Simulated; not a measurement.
# Stack of 1T-HfS2 under 1T-HgI2, shifted by two thirds of the diagonal in a perpendicular field, part 2 of 3

Aim: how the stack of 1T-HfS2 under 1T-HgI2, shifted by two thirds of the diagonal screens a field along its normal, and what the field does to its bands. A positive field points along +c.

Plane-wave DFT, PBE-D3(BJ), built-in PAW.

So far. Step 2 (Relaxing the slab): The lattice constant a goes from 3.674 to 3.859 Å.

**3. Single point, field 0**

A sawtooth potential applies the field, turning back in the middle of the vacuum. With the dipole correction the typed value is the field outside the slab. The induced dipole is small, so the SCF threshold is tight.

The cell differs from the one that the last finished run ended in (c 50.033 → 28.252 Å).

input.yaml

```yaml
crystal:
  lattice:
    - [3.8588376848, 0.0, 0.0]
    - [-1.9294188424, 3.3418514641, 0.0]
    - [0.0, 0.0, 28.2516690547]
  atoms:
    - { symbol: S, position: [0.6666666667, 0.3333333333, 0.3185652495] }
    - { symbol: Hf, position: [0.0, 0.0, 0.3659280957] }
    - { symbol: S, position: [0.3333333333, 0.6666666667, 0.4132861482] }
    - { symbol: I, position: [0.3333333333, 0.6666666667, 0.542216896] }
    - { symbol: Hg, position: [0.6666666667, 0.3333333333, 0.6118433245] }
    - { symbol: I, position: [0.0, 0.0, 0.6814347505] }
kpoints:
  mp_grid: { grid: [18, 18, 1] }
  band_path:
    path: [[0, 0, 0], [0.5, 0, 0], [0.33333333, 0.33333333, 0], [0, 0, 0]]
    npoints: 16
hamiltonian:
  xc: pbe
  dispersion: d3bj
scf:
  occupations: { method: fermi_dirac, width: 0.02585 }
  convergence: { dr2_threshold: 1.0e-10 }
efield:
  axis: 3
  dipole_correction: true
  ramp_position: 0.97
  ramp_width: 0.06
  amplitude: 0
output:
  dos: { projected: true, e_range: [-6, 5] }
  bader: true
  write_potential: true
  write_density: true
  volumetric_format: npy
  elf: true
```

Launch:

```bash
> dft run input.yaml --threads 4 --pin off --max-ram 6144MiB --backend cpu --events-out ev --progress --plain --runs-dir out
```

Numbers of over 12 decimals in the logs are rounded to 6 here.

What it wrote:

```text
[...]
Crystal: 6 atoms, lattice volume = 364.324 Å³
Basis set: ecut = 420 eV, 7175 PW (Γ)
Bands: 56, of which v1, the nominal top of the filled ones, is band 46 counted from 1 (45 counted from 0)
Symmetry: 6 space group operations
[...]
k-points: 37 of 324 (time reversal used)
[...]
SCF iter   1: F=—  HF=-46371.094335 eV  |F-HF|=—  |Δ(HF+E_count)|=         —  Δρ=1.28e-3  dr2=2.33e-2  ethr=1.77e-3  p=0.046 e·Å  D=2.27e-2 V/Å  ΔV_dip=-0.64 eV  dr2_dipole=1.13e-2  V_vac-E_F(+/−)=4.79/5.43 eV  ⟨swp⟩=12.0  Hψ=10161  notcnv=0  defer=21
efield: sawtooth ramp at fractional position 0.9700 (set: `efield.ramp_position`, or a place that a band, a saddle search or an elastic batch's reference lends), width 0.0600; the density the first Hamiltonian is built on has a dipole p = 0.046 e·Å; the dipole correction subtracts the counter field D = 2.27e-2 V/Å, which shifts the + side's vacuum level by -0.64 eV against the − side's; the planar-averaged density in the ramp window peaks in size at 8.2e-6 e/Å³
[...]
SCF iter   2: F=—  HF=-46371.088359 eV  |F-HF|=—  |Δ(HF+E_count)|=   5.98e-3  Δρ=8.62e-4  dr2=1.37e-2  ethr=2.54e-5  p=0.002 e·Å  D=9.01e-4 V/Å  ΔV_dip=-0.03 eV  dr2_dipole=2.63e-3  V_vac-E_F(+/−)=4.99/5.02 eV  ⟨swp⟩=3.2  Hψ=3933  notcnv=0  defer=161
[...]
SCF iter  13: F=-46371.086428 eV  HF=-46371.086428 eV  |F-HF|=8.00e-11  |Δ(HF+E_count)|=  4.37e-11  Δρ=8.29e-8  dr2=3.85e-11  ethr=1.00e-12  p=0.004 e·Å  D=1.80e-3 V/Å  ΔV_dip=-0.05 eV  dr2_dipole=4.98e-12  V_vac-E_F(+/−)=4.95/5.00 eV  ⟨swp⟩=12.2  Hψ=7649  notcnv=0
SCF 1 converged in 13 iterations: F = -46371.086428 eV  dr2 = 3.85e-11
[...]
NSCF: frozen V_eff on 49 k-points
efield: sawtooth ramp at fractional position 0.9700 (kept from the solve that this one continues, or follows in the run), width 0.0600; the density the first Hamiltonian is built on has a dipole p = 0.004 e·Å; the dipole correction subtracts the counter field D = 1.80e-3 V/Å, which shifts the + side's vacuum level by -0.05 eV against the − side's; the planar-averaged density in the ramp window peaks in size at 6.4e-6 e/Å³
[...]
SCF converged after 13 iterations
Free energy (F): -46371.086428 eV
[...]
Internal energy: -46371.086393 eV  (E = F + TS)
E sigma→0 (E₀):  -46371.086411 eV
Entropy (-TS):   -0.000035 eV (-0.006 meV/atom)
Fermi energy:    1.628946 eV
Dipole field:    D = 0.001804 V/Å  (p = 0.003632 e·Å, saw-weighted, corrected)
Work function:   Φ+ = 4.9495 eV   Φ− = 5.0005 eV
Levels:          The Fermi level and band energies are counted from a zero that moves with the ramp; work functions are not
[...]
--- Band table (eV; the first three rows and the last of 37) ---
  k-point 0: bands = [... 42 lower, 0.9789, 0.9789, 1.4834, 1.4834, 2.0482, 2.0482, 2.8972, 3.1252, ... 6 higher]
  k-point 1: bands = [... 42 lower, 0.7765, 0.9430, 1.2967, 1.4526, 2.0871, 2.1454, 2.9766, 3.2368, ... 6 higher]
  k-point 2: bands = [... 42 lower, 0.3126, 0.8327, 0.8377, 1.3716, 2.1149, 2.3908, 3.1660, 3.4535, ... 6 higher]
  k-point 36: bands = [... 42 lower, -1.3705, -1.3419, -0.0713, 0.0262, 2.3491, 2.4466, 3.5619, 3.5628, ... 6 higher]
--- Bader charges: 6 sites ---
  site symbol  charge [e]  shift [e]
     0      S     -1.0977     0.0004
     1     Hf      2.1915     0.0009
     2      S     -1.1019     0.0004
     3      I     -0.1978     0.0000
     4     Hg      0.4158     0.0000
     5      I     -0.2099     0.0000
  estimated error of the sums over rays = 7.2e-4 e
```

Wall time 43 s (4 threads of Arm Neoverse V2, shared host); peak memory 1.3 GiB.

Reading the cycles: dr2 is the Hartree energy of the density residual (eV), the measure of convergence; HF is the Harris–Foulkes estimate of the energy, which meets the free energy F at convergence.

This step gave:

```yaml
dipole_along_the_normal: 0.003632 e·Å
gap_along_the_path: 0.3093 eV
smallest_direct_gap_along_the_path: 0.5649 eV
step_between_the_vacuum_levels: -0.05096 eV
ionisation_energy_upper_face: 5.095 eV
electron_affinity_upper_face: 4.786 eV
ionisation_energy_lower_face: 5.146 eV
gap_the_smaller_of_path_and_mesh: 0.3093 eV
```

Running mean over a fixed 2.5 Å (it still follows the layers) of the planar mean; the ramp of the sawtooth is left out. The electron's electrostatic potential energy less the Fermi level by z:

```tsv
z (Å)	electron's electrostatic potential energy less the Fermi level (eV)
4	5.00
5	5.00
6	4.98
7	4.54
8	1.07
9	-4.16
10	-7.99
11	-7.36
12	-2.41
13	2.09
14	2.01
15	-0.667
16	-3.34
17	-4.62
18	-4.51
19	-2.10
20	0.568
21	3.42
22	4.85
23	4.94
24	4.95
25	4.95
```

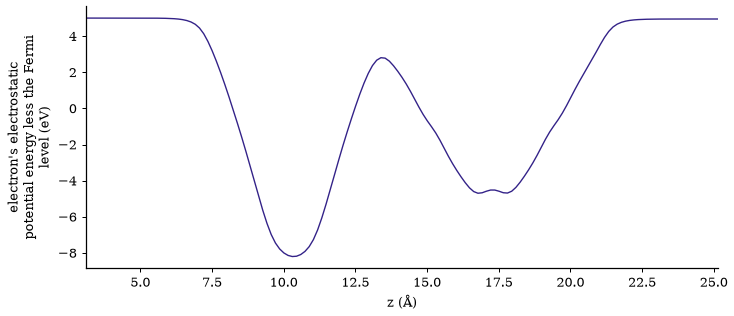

Electron's electrostatic potential energy less the Fermi level against z.

The density of states has structure finer than the step of the table below, so its rows give means over 0.5 eV, whole bins alone (the curve runs from -6 to 2.16 eV). Peaks (eV: height): -5.12: 11.7, -4.59: 11.0, -3.49: 12.8, -2.88: 15.8, -1.48: 15.9, 1.72: 11.7, 1.94: 15.4.

Density of states against energy, zero at the Fermi level of the run, which the smearing sets inside the gap; means over each step:

```tsv
energy (eV)	density of states (states/eV a cell)
-5.5	3.65
-5.0	3.80
-4.5	5.28
-4.0	4.77
-3.5	4.48
-3.0	6.61
-2.5	4.83
-2.0	4.61
-1.5	5.01
-1.0	3.04
-0.5	1.35
0.0	0.391
0.5	3.64
1.0	3.29
1.5	3.73
```

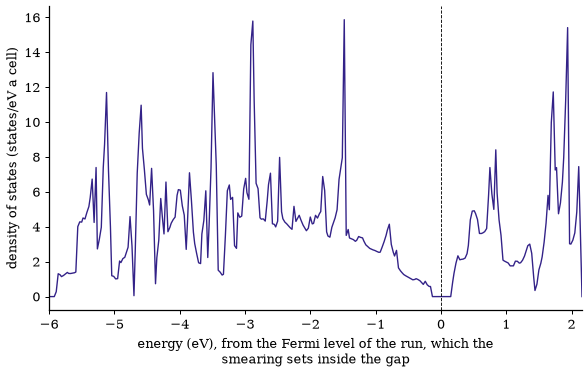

Density of states, plotted against energy.

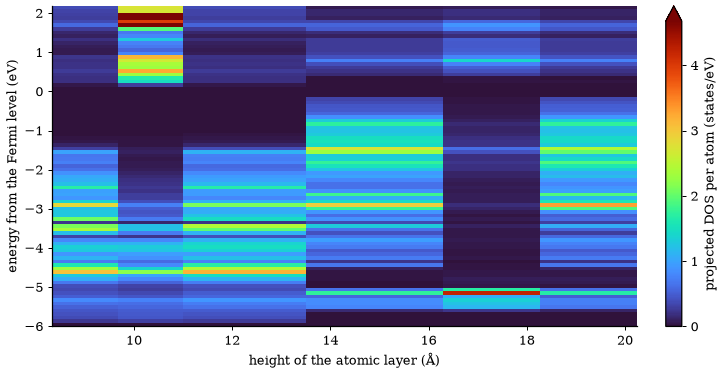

Projected DOS per atom over height of the atomic layer and energy from the Fermi level. Layers: S Hf S I Hg I from below.

Electronic bands along the path, in eV, zero at the Fermi level of the run, which the smearing sets inside the gap:

```tsv
point	band 43	band 44	band 45	band 46	band 47	band 48	band 49	band 50
Γ	-0.65	-0.65	-0.15	-0.15	0.42	0.42	1.27	1.50
M	-2.47	-1.85	-1.49	-0.79	0.16	0.39	1.71	1.95
K	-3.00	-2.97	-1.70	-1.60	0.72	0.82	1.93	1.93
Γ	-0.65	-0.65	-0.15	-0.15	0.42	0.42	1.27	1.50
```

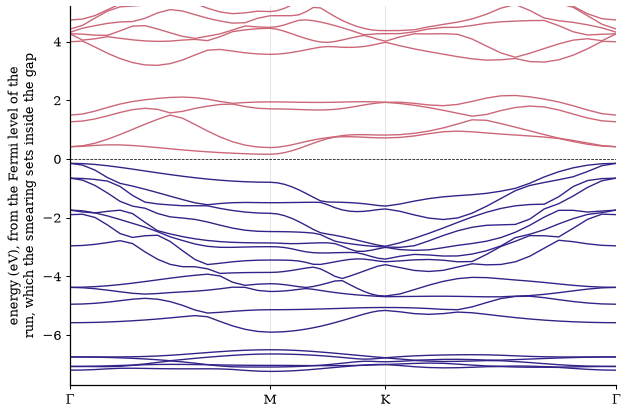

Electronic bands along the path; lines of filled and empty bands in two colours.

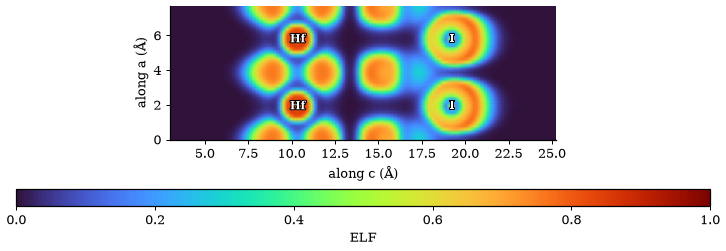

ELF in the ca plane at fractional y = 0.000, with atoms of Hf and I within 0.2 Å of it. It is the smooth field of the valence electrons, not physical close to the nuclei. The map starts off the cell's origin, so that atoms lie inside it. The far vacuum is left out of the map.

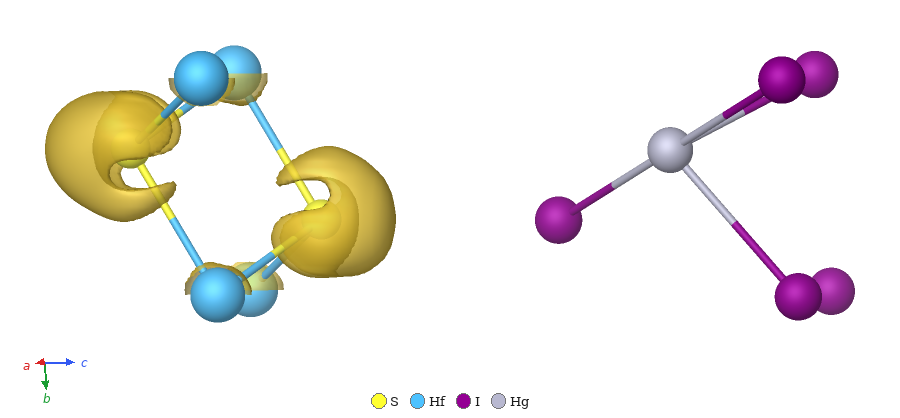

Surface of ELF = 0.84. Bonds to atoms that aren't drawn are left out.

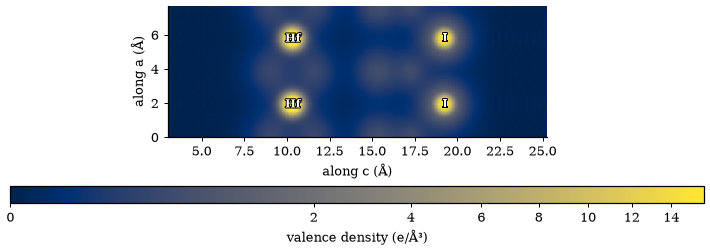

Valence density in the ca plane at fractional y = 0.000, with atoms of Hf and I within 0.2 Å of it. It is the smooth field of the valence electrons, not physical close to the nuclei. The map starts off the cell's origin, so that atoms lie inside it. The colour scale is stretched toward low values. The far vacuum is left out of the map.

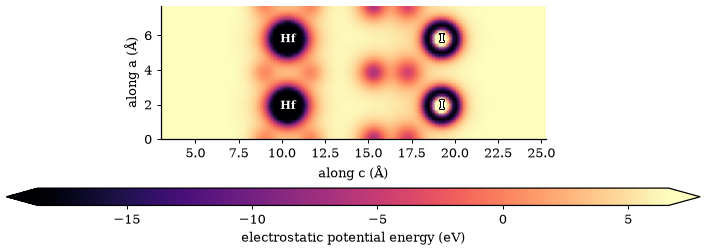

Electrostatic potential energy in the ca plane at fractional y = 0.000, with atoms of Hf and I within 0.2 Å of it. With pseudopotentials it is smooth inside the atoms' cores, unlike the true potential. The map starts off the cell's origin, so that atoms lie inside it. The far vacuum is left out of the map.

The gap is 0.31 eV, with the valence edge 5.10 eV and the conduction edge 4.79 eV under the upper vacuum level. Spin-orbit coupling, left out in this run, matters for the bands of elements this heavy.

**4. Atoms held, field 0.1 V/Å**

input.yaml: that of step 3 with these lines changed.

```diff
@@ -28,6 +28,4 @@
   ramp_width: 0.06
-  amplitude: 0
+  amplitude: 0.1
 output:
-  dos: { projected: true, e_range: [-6, 5] }
-  bader: true
   write_potential: true
@@ -35,2 +33 @@
   volumetric_format: npy
-  elf: true
```

What it wrote:

```text
[...]
Crystal: 6 atoms, lattice volume = 364.324 Å³
Basis set: ecut = 420 eV, 7175 PW (Γ)
Bands: 56, of which v1, the nominal top of the filled ones, is band 46 counted from 1 (45 counted from 0)
Symmetry: 6 space group operations
[...]
k-points: 37 of 324 (time reversal used)
[...]
k-point 0: bands = [... 42 lower, 1.0400, 1.0400, 1.5465, 1.5465, 1.9958, 1.9958, 2.8635, 3.1715, ... 6 higher]
  k-point 1: bands = [... 42 lower, 0.8373, 1.0041, 1.3597, 1.5157, 2.0346, 2.0929, 2.9412, 3.2846, ... 6 higher]
  k-point 2: bands = [... 42 lower, 0.3691, 0.8954, 0.8989, 1.4347, 2.0624, 2.3383, 3.1355, 3.4960, ... 6 higher]
  k-point 36: bands = [... 42 lower, -1.4072, -1.3851, -0.0016, 0.0750, 2.3938, 2.4117, 3.5069, 3.5128, ... 6 higher]
[key lines of the parts left out:]
SCF converged after 16 iterations
Free energy (F): -46371.090751 eV
Fermi energy:    1.635992 eV
Dipole field:    D = 0.041282 V/Å  (p = 0.083117 e·Å, saw-weighted, corrected)
```

Elapsed: 40 s, on 4 threads; peak memory 1.2 GiB.

The dipole is 0.0831 e·Å, 0.0795 e·Å from its value without field, and the gap 0.199 eV.

**5. Single point, field -0.1 V/Å**

input.yaml: that of step 4 with these lines changed.

```diff
@@ -28,3 +28,3 @@
   ramp_width: 0.06
-  amplitude: 0.1
+  amplitude: -0.1
 output:
```

What it wrote:

```text
[...]
Crystal: 6 atoms, lattice volume = 364.324 Å³
Basis set: ecut = 420 eV, 7175 PW (Γ)
Bands: 56, of which v1, the nominal top of the filled ones, is band 46 counted from 1 (45 counted from 0)
Symmetry: 6 space group operations
[...]
k-points: 37 of 324 (time reversal used)
[...]
k-point 0: bands = [... 42 lower, 0.9107, 0.9107, 1.4142, 1.4142, 2.1068, 2.1068, 2.9076, 3.1014, ... 6 higher]
  k-point 1: bands = [... 42 lower, 0.7089, 0.8748, 1.2276, 1.3834, 2.1455, 2.2039, 2.9938, 3.2063, ... 6 higher]
  k-point 2: bands = [... 42 lower, 0.2530, 0.7642, 0.7694, 1.3024, 2.1733, 2.4494, 3.1777, 3.4291, ... 6 higher]
  k-point 36: bands = [... 42 lower, -1.3134, -1.2706, -0.1474, -0.0265, 2.2801, 2.5054, 3.6185, 3.6229, ... 6 higher]
[key lines of the parts left out:]
SCF converged after 16 iterations
Free energy (F): -46371.089997 eV
Fermi energy:    1.617851 eV
Dipole field:    D = -0.037226 V/Å  (p = -0.074951 e·Å, saw-weighted, corrected)
```

Wall time 37 s (4 threads); peak memory 1.2 GiB; 2.4 min of CPU time.

The dipole is -0.0750 e·Å, -0.0786 e·Å from its value without field, and the gap 0.420 eV.

**6. Single point, field 0.5 V/Å**

input.yaml: that of step 5 with these lines changed.

```diff
@@ -28,3 +28,3 @@
   ramp_width: 0.06
-  amplitude: -0.1
+  amplitude: 0.5
 output:
```

What it wrote:

```text
[...]
Crystal: 6 atoms, lattice volume = 364.324 Å³
Basis set: ecut = 420 eV, 7175 PW (Γ)
Bands: 56, of which v1, the nominal top of the filled ones, is band 46 counted from 1 (45 counted from 0)
Symmetry: 6 space group operations
[...]
k-points: 37 of 324 (time reversal used)
[...]
k-point 0: bands = [... 42 lower, 1.1465, 1.1465, 1.6626, 1.6626, 1.9286, 1.9286, 2.8033, 3.2966, ... 6 higher]
  k-point 1: bands = [... 42 lower, 0.9445, 1.1107, 1.4761, 1.6318, 1.9667, 2.0253, 2.8806, 3.4085, ... 6 higher]
  k-point 2: bands = [... 42 lower, 0.4734, 1.0057, 1.0125, 1.5508, 1.9927, 2.2701, 3.0786, 3.6120, ... 6 higher]
  k-point 36: bands = [... 42 lower, -1.4811, -1.3517, 0.1404, 0.1687, 2.3234, 2.5315, 3.4287, 3.4486, ... 6 higher]
[key lines of the parts left out:]
SCF converged after 16 iterations
Free energy (F): -46371.190951 eV
Fermi energy:    1.654590 eV
Dipole field:    D = 0.209410 V/Å  (p = 0.421622 e·Å, saw-weighted, corrected)
```

It took 38 s on 4 threads; peak memory 1.3 GiB; 2.5 min of CPU time.

The dipole is 0.422 e·Å, 0.418 e·Å from its value without field.

**7. Atoms held, field -0.3 V/Å**

input.yaml: that of step 6 with these lines changed.

```diff
@@ -28,4 +28,6 @@
   ramp_width: 0.06
-  amplitude: 0.5
+  amplitude: -0.3
 output:
+  dos: { projected: true, e_range: [-6, 5] }
+  bader: true
   write_potential: true
@@ -33 +35,2 @@
   volumetric_format: npy
+  elf: true
```

What it wrote:

```text
[...]
Crystal: 6 atoms, lattice volume = 364.324 Å³
Basis set: ecut = 420 eV, 7175 PW (Γ)
Bands: 56, of which v1, the nominal top of the filled ones, is band 46 counted from 1 (45 counted from 0)
Symmetry: 6 space group operations
[...]
k-points: 37 of 324 (time reversal used)
[...]
k-point 36: bands = [... 42 lower, -1.1952, -1.1258, -0.3043, -0.1318, 2.1366, 2.6250, 3.7314, 3.7469, ... 6 higher]
--- Bader charges: 6 sites ---
  site symbol  charge [e]  shift [e]
     0      S     -1.0824     0.0004
     1     Hf      2.1924     0.0009
     2      S     -1.1105     0.0004
     3      I     -0.1864     0.0000
     4     Hg      0.4151     0.0000
     5      I     -0.2281     0.0000
  estimated error of the sums over rays = 6.6e-4 e
[key lines of the parts left out:]
SCF converged after 15 iterations
Free energy (F): -46371.120661 eV
Fermi energy:    1.525519 eV
Dipole field:    D = -0.115055 V/Å  (p = -0.231650 e·Å, saw-weighted, corrected)
```

The job ended after 46 s (4 threads; peak memory 1.3 GiB).

The dipole is -0.232 e·Å, -0.235 e·Å from its value without field, and the gap 0.506 eV.

**8. Response, atoms held**

This step: plane-wave DFT, PBE-D3(BJ), built-in PAW; response to a field along the normal, atoms held.

The dipoles give the slope, and the difference of two potentials shows where the field is screened.

This step gave:

- equivalent conductor thickness p/(ε₀AE): 11.09 Å
- distance between the outer atoms: 10.25 Å

Dipole of the cell against applied field:

```tsv
applied field (V/Å)	dipole of the cell (e·Å)
-0.300	-0.232
-0.100	-0.0750
0.000	0.00363
0.100	0.0831
0.500	0.422
```

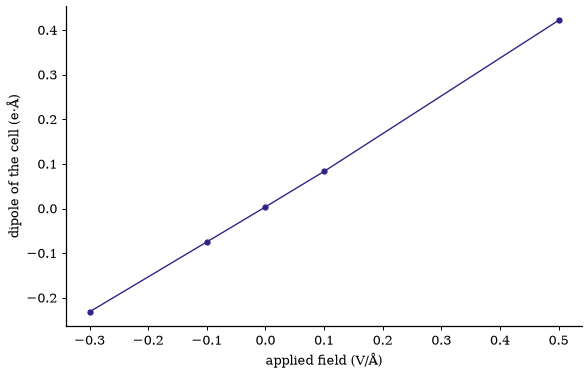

Dipole of the cell, plotted against applied field.

Local field over the applied field, running mean. From the potentials at -0.1 and 0.1 V/Å; running mean over 2.5 Å. Local field over applied field against z:

```tsv
z (Å)	local field over applied field
6	0.977
8	0.527
10	0.0745
12	0.203
14	0.321
16	0.0517
18	0.0653
20	0.323
22	0.928
24	0.999
```

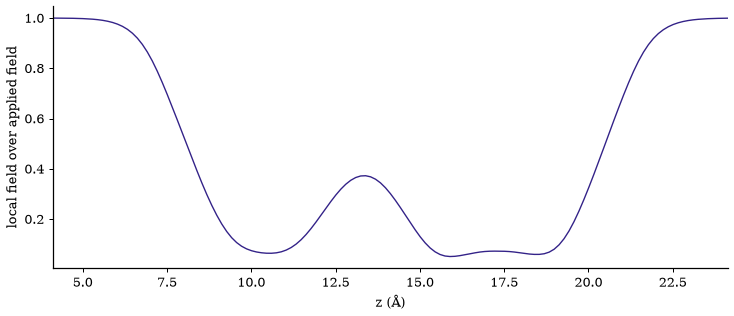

Local field over applied field against z.

Electrons, planar mean, per unit field. Table of induced electron density by z:

```tsv
z (Å)	induced electron density (e/Å³ per V/Å)
5	9.2e-6
6	1.0e-4
7	8.5e-4
8	0.00349
9	7.1e-4
10	-2.6e-4
11	8.0e-5
12	-0.00120
13	-0.00133
14	0.00225
15	6.7e-4
16	-3.7e-5
17	-4.1e-4
18	6.8e-4
19	-9.9e-5
20	-0.00258
21	-0.00214
22	-3.5e-4
23	-4.0e-5
24	-3.7e-6
```

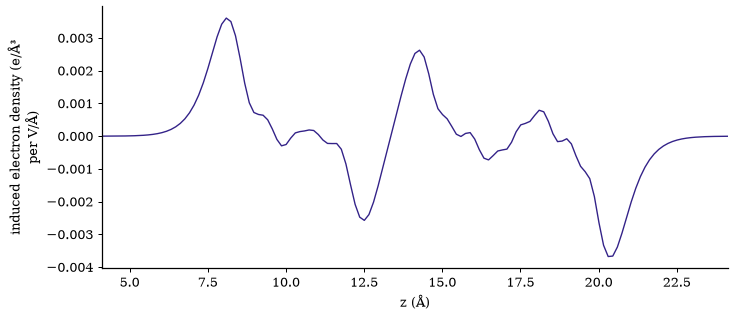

Induced electron density, plotted against z.

The smaller of the gaps on the path and on the k-mesh, counted as 0 under 0.03 eV. The gap by applied field:

```tsv
applied field (V/Å)	gap (eV)
-0.300	0.506
-0.100	0.420
0.000	0.309
0.100	0.199
0.500	0
```

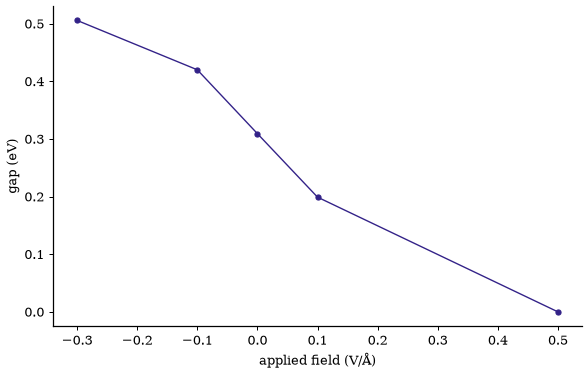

Gap, plotted against applied field.

By hand: between -0.1 and 0.1 V/Å the dipole changes by 0.1581 e·Å, a slope of 0.7903 e·Å²/V. A perfect conductor of thickness t has p = ε₀AEt, so t = 180.95 × 0.7903 / 12.896 = 11.09 Å (e/ε₀ = 180.95 V·Å, A in Å²).

The induced dipole is that of a conductor 11.09 Å thick.

[end of part 2 of 3]

[Logs are printed without paths, hosts, clocks, repeated set-up lines and the standing remarks that a program may print on its own settings, such as how far it seeks lower states.]

[Hosts, paths, dates, database ids (printed as entryN), source tags and the programs' standing remarks are cut or masked in the printed files.]

[Maps of the electrostatic potential energy from the program leave out the sawtooth potential of an applied field or a dipole correction, so their vacuum need not be flat; planar profiles and work functions include it.]
